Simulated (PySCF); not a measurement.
```yaml
atoms:
  - { symbol: Al, position_ang: [0.0377, 0.3493, -0.1147] }
  - { symbol: C, position_ang: [1.9744, 0.0744, -0.3057] }
  - { symbol: C, position_ang: [2.5322, -1.2925, 0.0914] }
  - { symbol: H, position_ang: [2.4871, 0.8786, 0.2556] }
  - { symbol: H, position_ang: [2.2197, 0.2933, -1.3636] }
  - { symbol: H, position_ang: [3.6176, -1.3738, -0.0869] }
  - { symbol: H, position_ang: [2.3675, -1.5063, 1.1601] }
  - { symbol: H, position_ang: [2.0525, -2.1112, -0.4695] }
  - { symbol: C, position_ang: [-0.8259, 2.0794, -0.4294] }
  - { symbol: C, position_ang: [-2.3368, 2.1462, -0.2139] }
  - { symbol: H, position_ang: [-0.5690, 2.3867, -1.4619] }
  - { symbol: H, position_ang: [-0.3104, 2.8267, 0.2043] }
  - { symbol: H, position_ang: [-2.7471, 3.1485, -0.4230] }
  - { symbol: H, position_ang: [-2.8719, 1.4325, -0.8597] }
  - { symbol: H, position_ang: [-2.6111, 1.8917, 0.8220] }
  - { symbol: O, position_ang: [-0.9956, -0.9349, 0.3140] }
  - { symbol: C, position_ang: [-1.0262, -2.2720, 0.6675] }
  - { symbol: H, position_ang: [-0.2437, -2.5382, 1.4034] }
  - { symbol: H, position_ang: [-0.8865, -2.9346, -0.2076] }
  - { symbol: H, position_ang: [-2.0018, -2.5298, 1.1168] }
```

Geometry: PBE0-D3(BJ)/def2-SVP.

Level of theory: PBE0/pcSseg-1 Al:pcSseg-2, SCF density, gas phase, non-relativistic in PySCF 2.14.0.

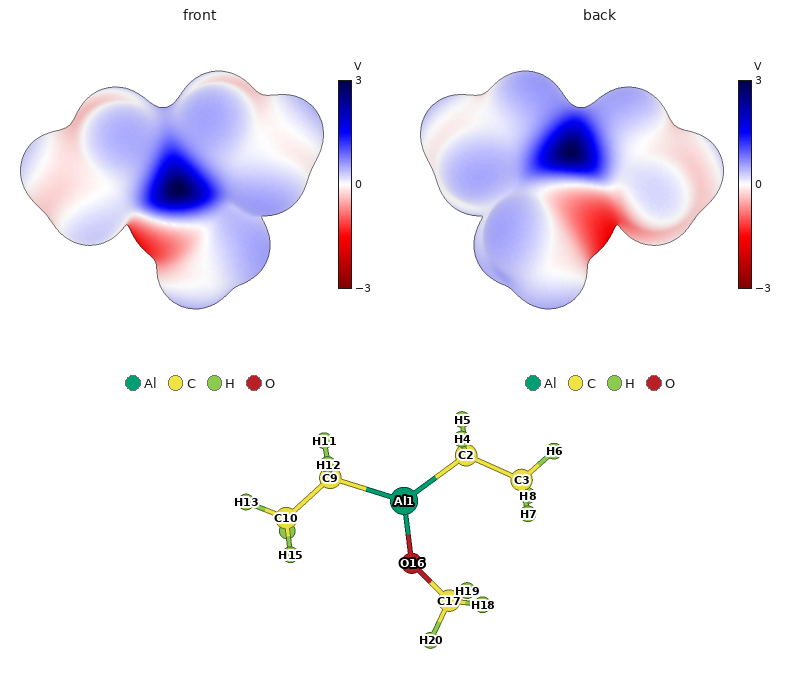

C5H13AlO (AlEt2(OMe)). The electrostatic potential painted on the density surface at 0.002 e/bohr³, seen from the front and from behind; the colour scale runs from red (negative) to blue (positive). The bare structure is drawn below in the same view.

Describe the electrostatic potential map.

The most negative region (about −1.4 V) lies over O16, the most positive (about +2.8 V) over Al1. O16 is a likely acceptor of a hydrogen bond.

What dipole moment does the calculation give?

Its dipole moment is 0.88 D.

Timing: the PBE0/pcSseg-1 Al:pcSseg-2 NMR shielding run behind this (20 atoms in its input) took 41 s (wall time) on one thread of Arm Neoverse V1, with a peak memory of 1.1 GiB. The host was shared with other jobs, which can slow a run.
